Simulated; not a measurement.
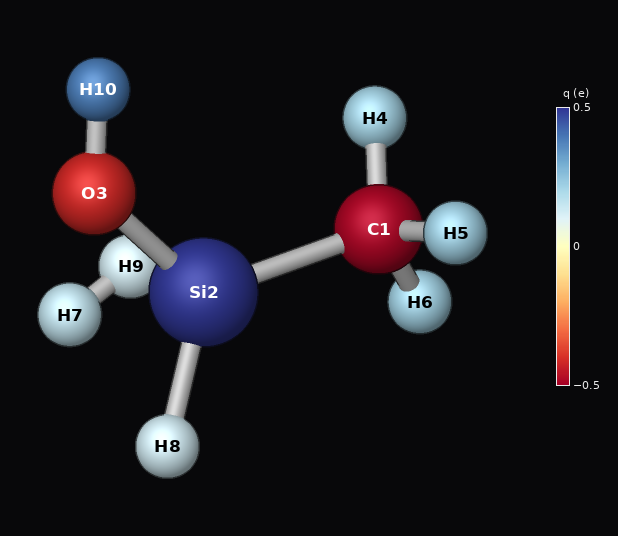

Atoms are coloured by their Mulliken charges. The species has charge +1 and is a spin singlet. The computed structure is the end point of a PBE0-D4/def2-TZVP optimisation. No frequency run is at hand to confirm it as a minimum. Level of theory: RKS PBE0-D4/def2-TZVP.

Give the Mulliken charges atom by atom.

```csv
atom,value (e)
C1,−0.48
Si2,0.50
O3,−0.41
H4,0.20
H5,0.21
H6,0.21
H7,0.15
H8,0.12
H9,0.11
H10,0.38
```

Mulliken values depend strongly on the basis set and can even reverse the polarity of a bond.

Cost: the PBE0-D4/def2-TZVP run behind this (10 atoms in its input) took 27 s of wall time on 2 threads of Arm Neoverse V2. The host was shared with other jobs. The program was a development build.
